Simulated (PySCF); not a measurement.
## Run report: C6H22N2Si3, NMR shielding calculation

System: C6H22N2Si3.
Method: GIAO WP04/6-31G* NMR shielding, non-relativistic, gas phase (PySCF 2.14.0).

The geometry comes from this level: GFN2-xTB. Figures and captions count atoms from 1; the log counts them from 0 in places.

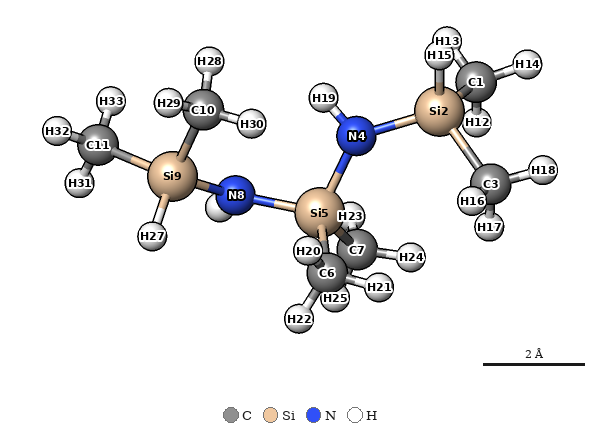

Fig. 1: The input geometry (ball-and-stick view, seen on its broad side; atoms are numbered from 1 in the order of the input). Bond lengths as drawn: C–H 1.08 to 1.09 Å, C–Si 1.90 to 1.91 Å, H–N 1.01 Å, H–Si 1.48 Å and N–Si 1.73 to 1.74 Å.

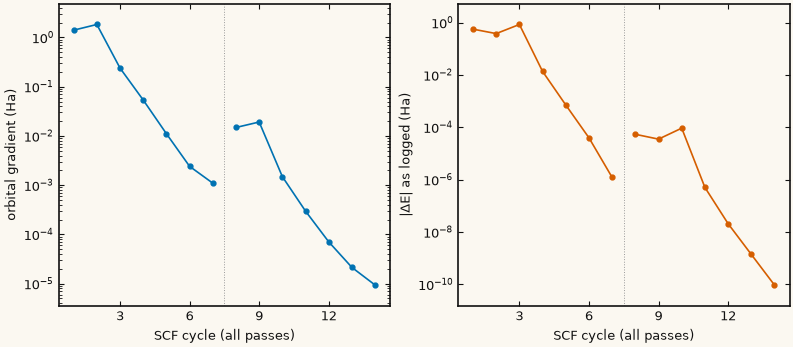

Fig. 2: Convergence of the self-consistent field: orbital gradient and size of the energy change against the SCF cycle. The dotted line marks the change from a coarse to the final integration grid. The first 7 cycles use a coarse grid, the final grid takes over at cycle 8, and the field converges after 14 cycles in all.

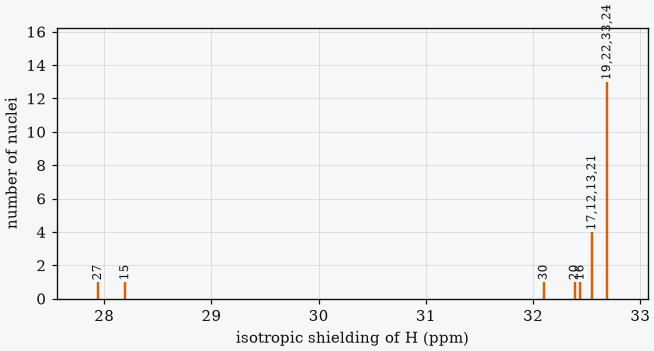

Fig. 3: Isotropic shieldings of the hydrogen nuclei in this fixed geometry, labelled by atom number; shielding grows to the right, so chemical shift grows to the left. The least shielded is H27 (27.9 ppm), the most shielded H14 (32.8 ppm).

These pictures come from the run below.

Input file:
```
{"job": {"xc": "WP04", "basis": "6-31G*", "kind": "nmr", "pop": false}, "charge": 0, "multiplicity": 1}
C      3.637251     0.966089    -0.873178
Si     2.449746     0.925287     0.616945
C      3.018856    -0.411691     1.836568
N      0.818043     0.598422     0.122819
Si    -0.061105    -0.886208    -0.107634
C     -0.466039    -1.681900     1.571157
C      0.891325    -2.094824    -1.225908
N     -1.534128    -0.449585    -0.931555
Si    -2.929630     0.353377    -0.295404
C     -2.383068     1.873456     0.701340
C     -4.007274     0.862130    -1.775524
H      3.672999     0.003068    -1.375006
H      3.322563     1.702731    -1.606429
H      4.649598     1.217641    -0.571676
H      2.423022     2.247915     1.270407
H      2.380088    -0.437738     2.712832
H      2.996392    -1.397566     1.382826
H      4.034404    -0.228303     2.173883
H      0.331373     1.398262    -0.247597
H     -0.966178    -0.969919     2.219216
H      0.427380    -2.023322     2.082177
H     -1.125835    -2.535495     1.452064
H      1.072032    -1.667469    -2.207056
H      1.855998    -2.334717    -0.792515
H      0.352473    -3.026882    -1.362950
H     -1.661613    -0.885673    -1.828964
H     -3.705668    -0.547364     0.583286
H     -1.984269     2.654054     0.059745
H     -3.212611     2.300415     1.256779
H     -1.608804     1.604788     1.411868
H     -4.340906    -0.003959    -2.338200
H     -4.892314     1.393866    -1.442767
H     -3.471039     1.512935    -2.459631
```

The first line tells a small driver script what to run in PySCF; the rest is the geometry in Å.

Command:
```bash
OMP_NUM_THREADS=1 python <driver script> task.json out
```

Output:
```
coarse grid: 27152 points
cycle   1  E = -1238.4511822983  dE =  5.605e-01  |g| = 1.405e+00  |ddm| = 4.996e+00
cycle   2  E = -1238.0719536780  dE =  3.792e-01  |g| = 1.834e+00  |ddm| = 2.910e+00
cycle   3  E = -1238.9173136274  dE = -8.454e-01  |g| = 2.386e-01  |ddm| = 1.929e+00
cycle   4  E = -1238.9308958920  dE = -1.358e-02  |g| = 5.362e-02  |ddm| = 2.658e-01
cycle   5  E = -1238.9316060588  dE = -7.102e-04  |g| = 1.109e-02  |ddm| = 5.940e-02
cycle   6  E = -1238.9316455724  dE = -3.951e-05  |g| = 2.411e-03  |ddm| = 1.771e-02
cycle   7  E = -1238.9316467843  dE = -1.212e-06  |g| = 1.099e-03  |ddm| = 3.131e-03
final grid: 243200 points
cycle   8  E = -1238.7660959954  dE = -5.388e-05  |g| = 1.485e-02  |ddm| = 3.775e-02
cycle   9  E = -1238.7660607432  dE =  3.525e-05  |g| = 1.918e-02  |ddm| = 3.034e-02
cycle  10  E = -1238.7661532650  dE = -9.252e-05  |g| = 1.489e-03  |ddm| = 1.688e-02
cycle  11  E = -1238.7661537679  dE = -5.029e-07  |g| = 2.970e-04  |ddm| = 1.503e-03
cycle  12  E = -1238.7661537886  dE = -2.073e-08  |g| = 7.065e-05  |ddm| = 3.807e-04
cycle  13  E = -1238.7661537900  dE = -1.388e-09  |g| = 2.136e-05  |ddm| = 9.957e-05
cycle  14  E = -1238.7661537901  dE = -9.368e-11  |g| = 9.365e-06  |ddm| = 2.595e-05
converged SCF energy = -1238.7661537901

GIAO shielding tensors (ppm)
atom      isotropic    diamagn.    paramagn.     s11        s22        s33       span
  0 C      182.760     251.993     -69.234    174.565    182.199    191.515     16.951
  1 Si     417.270     883.640    -466.370    383.324    425.499    442.986     59.663
  2 C      186.070     253.526     -67.456    179.752    188.633    189.825     10.073
  3 N      225.503     334.157    -108.654    197.851    234.197    244.460     46.608
  4 Si     409.465     885.591    -476.126    400.065    408.129    420.200     20.135
  5 C      181.966     256.775     -74.809    174.533    181.712    189.652     15.119
  6 C      183.432     255.879     -72.447    178.242    180.373    191.682     13.439
  7 N      231.588     328.980     -97.392    205.789    229.794    259.181     53.391
  8 Si     417.083     882.931    -465.848    388.022    419.790    443.438     55.416
  9 C      184.749     256.124     -71.375    178.406    185.798    190.043     11.637
 10 C      186.014     249.775     -63.761    179.747    185.723    192.571     12.823
 11 H       32.557      33.218      -0.660     28.566     32.360     36.746      8.180
 12 H       32.560      32.393       0.167     28.573     30.944     38.163      9.590
 13 H       32.824      28.543       4.281     28.485     30.043     39.944     11.458
 14 H       28.194      32.780      -4.586     24.429     26.713     33.440      9.011
 15 H       32.440      33.744      -1.304     27.984     31.623     37.715      9.731
 16 H       32.517      34.438      -1.921     28.838     32.278     36.436      7.598
 17 H       32.694      29.046       3.648     28.216     29.787     40.080     11.864
 18 H       32.615      40.619      -8.004     24.100     32.065     41.681     17.581
 19 H       32.386      36.260      -3.874     28.984     31.436     36.738      7.754
 20 H       32.562      35.263      -2.701     28.101     31.787     37.798      9.697
 21 H       32.620      33.378      -0.758     28.875     30.245     38.738      9.863
 22 H       32.669      34.984      -2.314     29.966     30.248     37.794      7.828
 23 H       32.638      34.759      -2.120     28.546     31.826     37.543      8.997
 24 H       32.755      32.667       0.089     28.684     30.451     39.131     10.447
 25 H       32.797      35.640      -2.843     23.914     32.700     41.777     17.862
 26 H       27.940      32.168      -4.229     24.227     26.721     32.871      8.644
 27 H       32.648      35.215      -2.566     29.661     30.957     37.328      7.667
 28 H       32.680      30.691       1.988     28.414     29.563     40.062     11.649
 29 H       32.098      37.259      -5.161     27.166     31.817     37.310     10.145
 30 H       32.652      29.421       3.230     28.331     30.843     38.781     10.450
 31 H       32.742      27.335       5.407     28.350     30.154     39.722     11.372
 32 H       32.632      31.817       0.815     28.718     31.412     37.765      9.047
```

Results in brief:

| quantity | value |
| --- | --- |
| outcome | converged |
| total energy | −1238.766154 hartree |
| HOMO | −7.60 eV |
| LUMO | 0.12 eV |
| dipole moment | 0.98 D |
| isotropic shielding, C | 182.0 to 186.1 ppm |
| isotropic shielding, Si | 409.5 to 417.3 ppm |
| isotropic shielding, N | 225.5 to 231.6 ppm |
| isotropic shielding, H | 27.9 to 32.8 ppm |
| hardware | 1 CPU thread, shared host |
| wall time | 59 s |
| peak memory | 1.4 GiB |

Hardware: one thread of Arm Neoverse V1. The machine was shared with other jobs.
